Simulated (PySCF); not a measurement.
**Run report: C7H4F2O, excited-state calculation**

- system: C7H4F2O
- method: TDDFT PBE0/def2-SVPD, vertical, gas phase, core orbitals frozen in the response (PySCF 2.14.0)

The geometry comes from this level: GFN2-xTB.

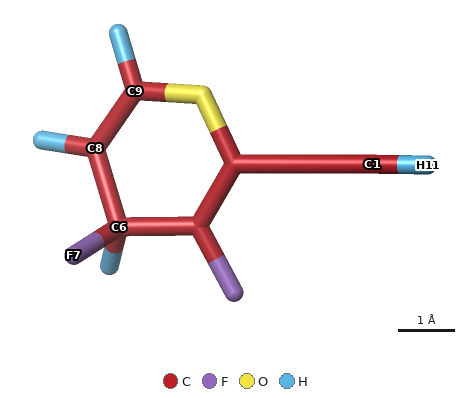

Figure 1. The input geometry (stick view, seen at a tilt; atoms are numbered from 1 in the order of the input).

**Input file**
```
{"job": {"kind": "uv", "xc": "PBE0", "basis": "def2-SVPD", "nstates": 6, "ntriplets": 2}, "charge": 0, "multiplicity": 1}
C      2.837377     1.522389     1.603436
C      1.822861     1.029685     1.193982
C      0.622978     0.444570     0.720586
C      0.599769    -0.568975    -0.163234
F      1.753407    -1.048201    -0.672145
C     -0.654102    -1.231709    -0.623573
F     -0.794312    -2.478858     0.021805
C     -1.813185    -0.364792    -0.250442
C     -1.682906     0.614124     0.640245
O     -0.521529     1.018825     1.192424
H      3.731331     1.945282     1.954078
H     -0.616206    -1.487458    -1.690636
H     -2.778164    -0.613477    -0.655929
H     -2.507998     1.218122     0.987262
```

The first line tells a small driver script what to run in PySCF; the rest is the geometry in Å.

Launched with:
```bash
OMP_NUM_THREADS=1 python <driver script> task.json out
```

**Output**
```
coarse grid: 13344 points
cycle   1  E = -542.7878405872  dE =  1.825e+00  |g| = 7.317e-01  |ddm| = 1.255e+01
cycle   2  E = -542.6610130947  dE =  1.268e-01  |g| = 1.120e+00  |ddm| = 3.193e+00
cycle   3  E = -542.8860469859  dE = -2.250e-01  |g| = 1.392e-01  |ddm| = 1.845e+00
cycle   4  E = -542.8888656444  dE = -2.819e-03  |g| = 8.832e-02  |ddm| = 3.810e-01
cycle   5  E = -542.8907073252  dE = -1.842e-03  |g| = 2.413e-02  |ddm| = 1.724e-01
cycle   6  E = -542.8908298996  dE = -1.226e-04  |g| = 7.862e-03  |ddm| = 6.881e-02
cycle   7  E = -542.8908423247  dE = -1.243e-05  |g| = 3.398e-03  |ddm| = 2.102e-02
cycle   8  E = -542.8908453012  dE = -2.977e-06  |g| = 7.131e-04  |ddm| = 7.555e-03
final grid: 134360 points
cycle   9  E = -542.9742782795  dE = -3.535e-05  |g| = 9.827e-03  |ddm| = 2.087e-01
cycle  10  E = -542.9742514286  dE =  2.685e-05  |g| = 1.577e-02  |ddm| = 4.395e-02
cycle  11  E = -542.9742967299  dE = -4.530e-05  |g| = 1.616e-03  |ddm| = 2.359e-02
cycle  12  E = -542.9742973713  dE = -6.415e-07  |g| = 5.337e-04  |ddm| = 4.466e-03
cycle  13  E = -542.9742974387  dE = -6.734e-08  |g| = 1.379e-04  |ddm| = 1.023e-03
cycle  14  E = -542.9742974425  dE = -3.774e-09  |g| = 3.564e-05  |ddm| = 3.981e-04
cycle  15  E = -542.9742974427  dE = -2.017e-10  |g| = 1.593e-05  |ddm| = 8.610e-05
```

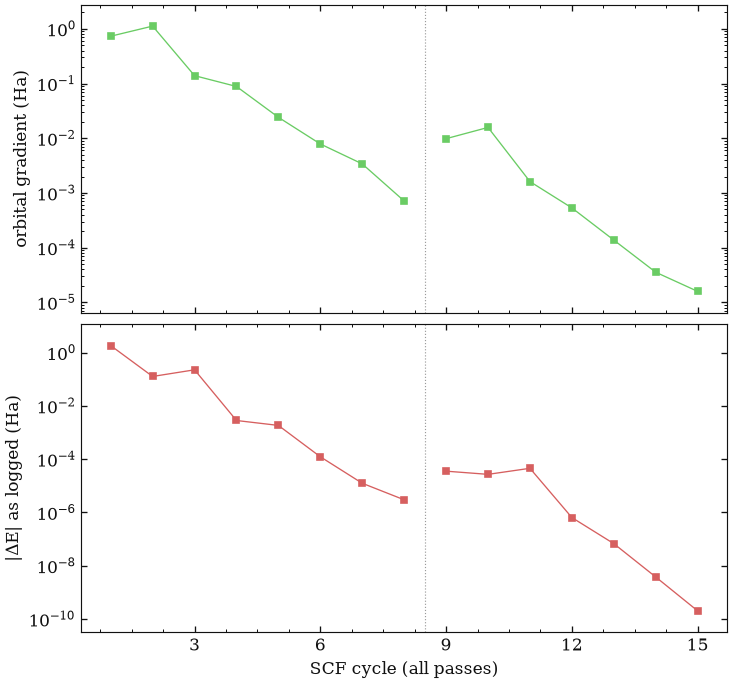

Figure 2. Convergence of the self-consistent field: orbital gradient and size of the energy change against the SCF cycle. The dotted line marks the change from a coarse to the final integration grid. The first 8 cycles use a coarse grid, the final grid takes over at cycle 9, and the field converges after 15 cycles in all.

```
converged SCF energy = -542.9742974427

Static polarisability (au): isotropic 86.040, principal 54.257 80.665 123.198

Singlet excitations
state   eV       nm        f      main configurations
  1   5.3418    232.1   0.10159   H->L 0.83, H-1->L 0.11
  2   5.6601    219.0   0.02049   H->L+2 0.44, H-2->L 0.24, H->L+1 0.12
  3   5.6940    217.7   0.07605   H-1->L 0.59, H->L+1 0.23
  4   5.8089    213.4   0.02870   H-2->L 0.72, H->L+2 0.13
  5   6.0196    206.0   0.16751   H->L+1 0.57, H->L+2 0.28
  6   6.6981    185.1   0.00395   H-1->L+2 0.51, H->L+3 0.19, H-1->L+1 0.13

Triplet excitations (Tamm-Dancoff, eV): 3.3866 4.4664
```

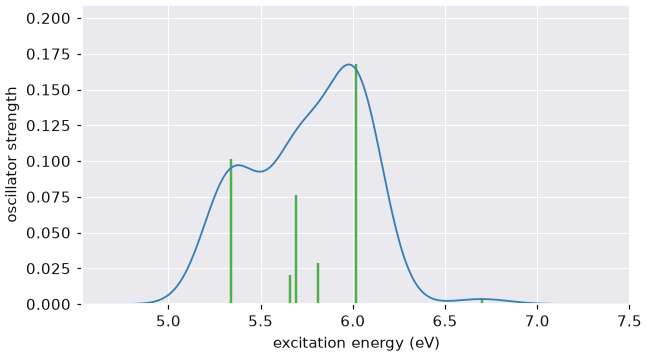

Figure 3. Computed excitations as sticks (degenerate states added up, dark ones marked on the axis), with a Gaussian envelope of 0.35 eV full width at half maximum, scaled to the tallest. Of the 6 states the lowest lies at 5.34 eV (f = 0.102); the strongest line is at 6.02 eV, or 206 nm (f = 0.168).

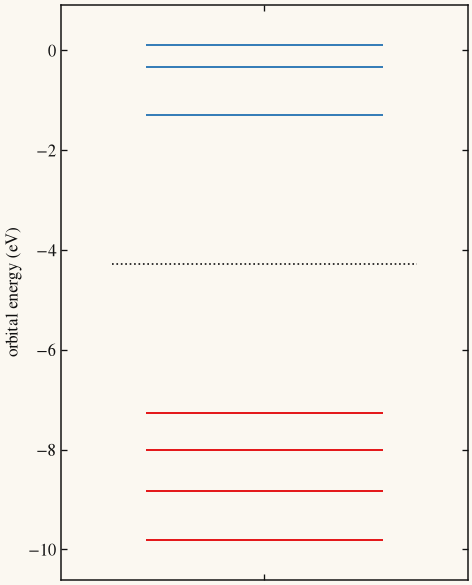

Figure 4. Orbital energies near the frontier; the dotted line parts filled from empty levels, and levels within 0.02 eV of each other stand side by side. Highest filled −7.26 eV, lowest empty −1.30 eV, 5.96 eV apart.

**Summary**

```csv
quantity,value
outcome,converged
total energy,−542.974297 hartree
HOMO,−7.26 eV
LUMO,−1.30 eV
dipole moment,2.47 D
mean polarisability,86.04 a.u.
lowest singlet excitation,5.34 eV
hardware,"1 CPU thread, shared host"
wall time,40 s
peak memory,0.92 GiB
```

Hardware: one thread of Arm Neoverse V2. The machine was shared with other jobs.
